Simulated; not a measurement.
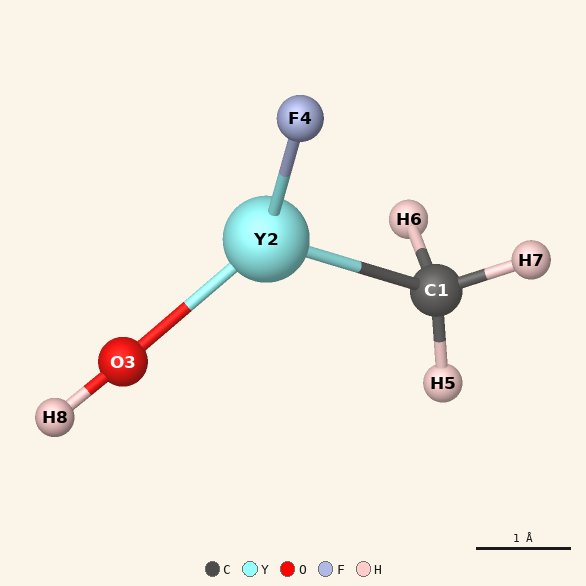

Source: calculation with the program.

Orthographic view with a scale bar. Charge 0, singlet. Geometry: relaxed with PBE0-D4/def2-TZVP with one coordinate held away from its value at the minimum.

Give an XYZ file in the frame of the picture: x to the right, y up, z towards the viewer, origin at the mean of the atomic positions.

```xyz
8
CH4FOY
C    1.24  -0.05  -0.75
Y   -0.58   0.50   0.63
O   -2.11  -0.81   0.64
F   -0.21   1.79   2.12
H    1.31  -1.03  -1.22
H    0.94   0.71  -1.74
H    2.25   0.28  -0.49
H   -2.83  -1.40   0.80
```

Timing: the run behind this (8 atoms in its input) took 61 s on 4 threads (processor not recorded). The program was a development build.
